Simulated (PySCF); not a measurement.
## NMR shielding calculation, with input and output: C$_{5}$H$_{8}$

The run: NMR shielding calculation of C$_{5}$H$_{8}$, SMILES C=C=C(C)C. Method and program: GIAO BP86/pcSseg-1 NMR shielding, non-relativistic, gas phase (PySCF 2.14.0).

The geometry comes from this level: GFN2-xTB. Figures and captions count atoms from 1; the log counts them from 0 in places.

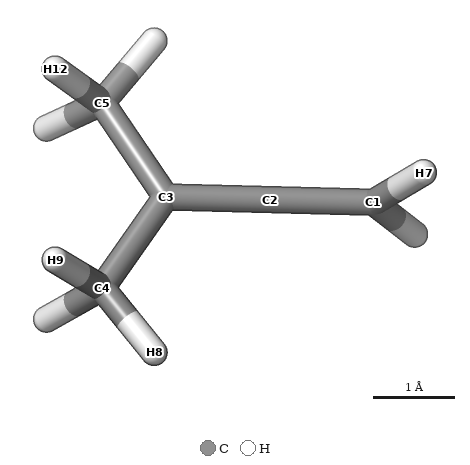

*The structure as given in the input (stick view, seen at a tilt; atoms are numbered from 1 in the order of the input).*

Bond lengths as drawn: C–C 1.30 to 1.50 Å and C–H 1.08 to 1.09 Å.

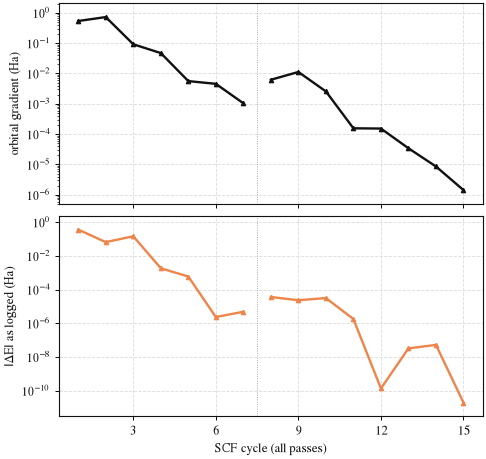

*Convergence of the self-consistent field: orbital gradient and size of the energy change against the SCF cycle. The dotted line marks the change from a coarse to the final integration grid.*

The first 7 cycles use a coarse grid, the final grid takes over at cycle 8, and the field converges after 15 cycles in all.

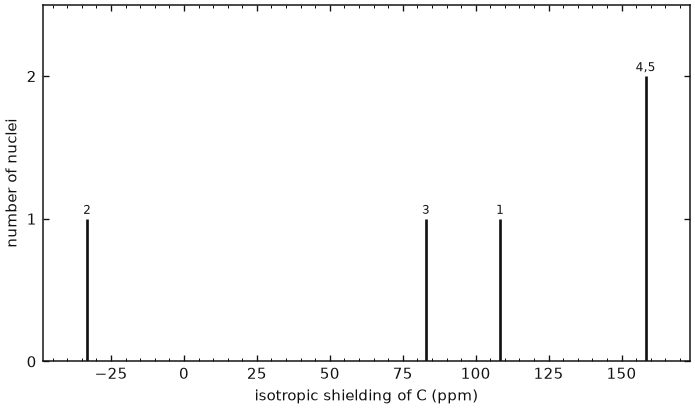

*Isotropic shieldings of the carbon nuclei in this fixed geometry, labelled by atom number; shielding grows to the right, so chemical shift grows to the left.*

The least shielded is C2 (−33.2 ppm), the most shielded C5 (158.3 ppm).

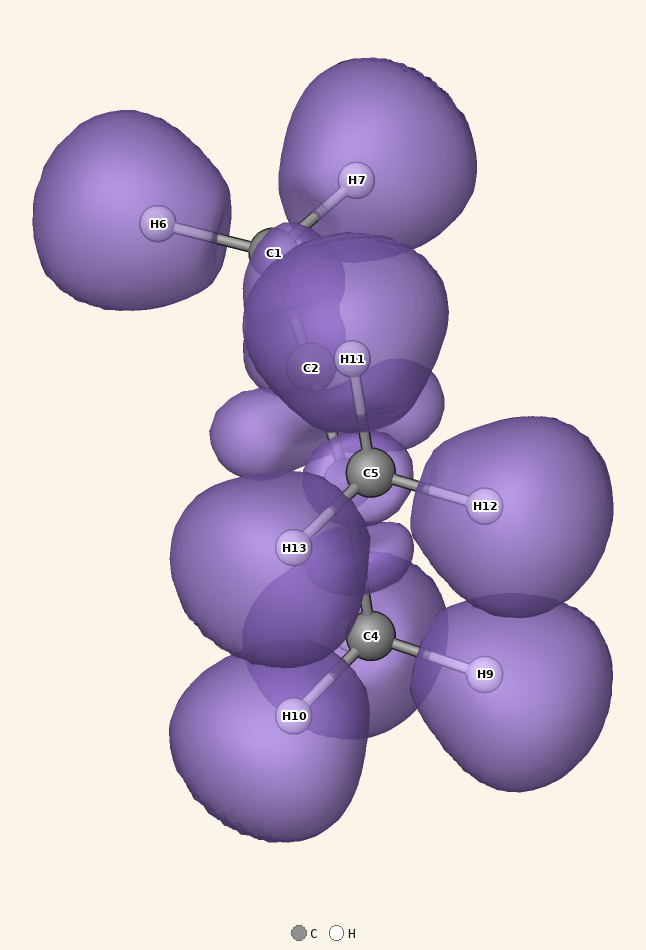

*Isosurface of the electron localisation function at 0.8 (purple), seen at an oblique angle. Only the valence region is drawn (cores and ρ < 0.01 e/Å³ removed).*

Along the contacts the grid gives the following. C–C (1.30 Å): the ELF peaks at about 0.95 between the atoms (a double or triple bond). C–H (1.08 Å): the ELF climbs to about 1 towards the hydrogen, as it does in any bond to H; a covalent bond by its length.

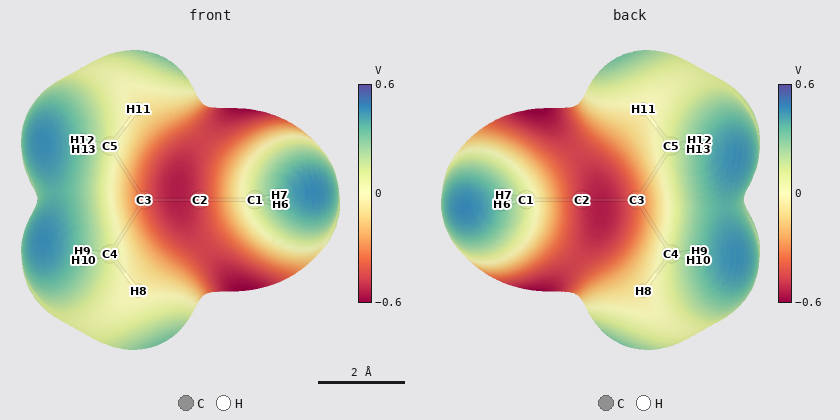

*The electrostatic potential painted on the density surface at 0.001 e/bohr³, seen face on and from behind; red is negative and blue positive.*

The input and output of the run follow.

## Input file
```
{"job": {"kind": "nmr", "xc": "BP86", "basis": "pcSseg-1", "pop": false}, "charge": 0, "multiplicity": 1}
C      2.375023    -0.309733    -0.011875
C      1.090764    -0.142023    -0.008174
C     -0.198029     0.025880    -0.004882
C     -1.153788    -1.126379     0.140977
C     -0.827389     1.384644    -0.146597
H      2.925269    -0.486206    -0.923833
H      2.956925    -0.281129     0.897013
H     -0.618093    -2.067135     0.237160
H     -1.777908    -0.984444     1.023229
H     -1.808350    -1.180973    -0.728875
H     -0.068906     2.156599    -0.246149
H     -1.441481     1.604771     0.726556
H     -1.471590     1.408074    -1.025461
```

The first line tells a small driver script what to run in PySCF; the rest is the geometry in Å.

Launch command:
```bash
OMP_NUM_THREADS=1 python <driver script> task.json out
```

## The program's output
```
coarse grid: 10392 points
cycle   1  E = -195.1389092626  dE =  3.608e-01  |g| = 5.369e-01  |ddm| = 3.414e+00
cycle   2  E = -195.0731197267  dE =  6.579e-02  |g| = 7.232e-01  |ddm| = 1.231e+00
cycle   3  E = -195.2183439584  dE = -1.452e-01  |g| = 9.176e-02  |ddm| = 8.378e-01
cycle   4  E = -195.2201869001  dE = -1.843e-03  |g| = 4.698e-02  |ddm| = 1.292e-01
cycle   5  E = -195.2207806757  dE = -5.938e-04  |g| = 5.601e-03  |ddm| = 3.880e-02
cycle   6  E = -195.2207830168  dE = -2.341e-06  |g| = 4.552e-03  |ddm| = 7.679e-03
cycle   7  E = -195.2207878340  dE = -4.817e-06  |g| = 1.040e-03  |ddm| = 4.298e-03
final grid: 99016 points
cycle   8  E = -195.2634462459  dE = -3.620e-05  |g| = 6.201e-03  |ddm| = 4.700e-02
cycle   9  E = -195.2634229256  dE =  2.332e-05  |g| = 1.121e-02  |ddm| = 1.423e-02
cycle  10  E = -195.2634542028  dE = -3.128e-05  |g| = 2.559e-03  |ddm| = 1.085e-02
cycle  11  E = -195.2634559791  dE = -1.776e-06  |g| = 1.557e-04  |ddm| = 2.360e-03
cycle  12  E = -195.2634559792  dE = -1.345e-10  |g| = 1.526e-04  |ddm| = 3.061e-04
cycle  13  E = -195.2634560115  dE = -3.230e-08  |g| = 3.423e-05  |ddm| = 1.759e-04
cycle  14  E = -195.2634559595  dE =  5.196e-08  |g| = 8.574e-06  |ddm| = 3.292e-05
cycle  15  E = -195.2634559596  dE = -1.933e-11  |g| = 1.429e-06  |ddm| = 9.965e-06
converged SCF energy = -195.2634559596

GIAO shielding tensors (ppm)
atom      isotropic    diamagn.    paramagn.     s11        s22        s33       span
  0 C      108.402     264.317    -155.915     31.294    129.123    164.789    133.495
  1 C      -33.191     258.501    -291.693    -78.767    -26.599      5.793     84.560
  2 C       82.959     263.000    -180.041      1.606     91.985    155.286    153.681
  3 C      158.284     247.071     -88.787    145.340    149.644    179.866     34.526
  4 C      158.299     247.067     -88.768    145.376    149.644    179.878     34.501
  5 H       26.961      30.689      -3.728     24.715     25.725     30.442      5.726
  6 H       26.962      30.713      -3.751     24.716     25.726     30.445      5.729
  7 H       29.778      30.530      -0.752     25.972     28.348     35.014      9.042
  8 H       29.966      29.616       0.350     26.508     28.119     35.269      8.761
  9 H       29.966      29.603       0.362     26.509     28.119     35.269      8.761
 10 H       29.779      30.529      -0.750     25.973     28.350     35.015      9.043
 11 H       29.968      29.615       0.353     26.510     28.120     35.272      8.762
 12 H       29.967      29.603       0.364     26.510     28.120     35.272      8.762
```

## Key numbers

| quantity | value |
| --- | --- |
| outcome | converged |
| total energy | −195.263456 hartree |
| HOMO | −5.85 eV |
| LUMO | −0.45 eV |
| dipole moment | 0.65 D |
| isotropic shielding, C | −33.2 to 158.3 ppm |
| isotropic shielding, H | 27.0 to 30.0 ppm |
| hardware | 1 CPU thread, shared host |
| wall time | 18 s |
| peak memory | 0.48 GiB |

Hardware used: one thread of AMD EPYC 7B13. The machine was shared with other jobs.
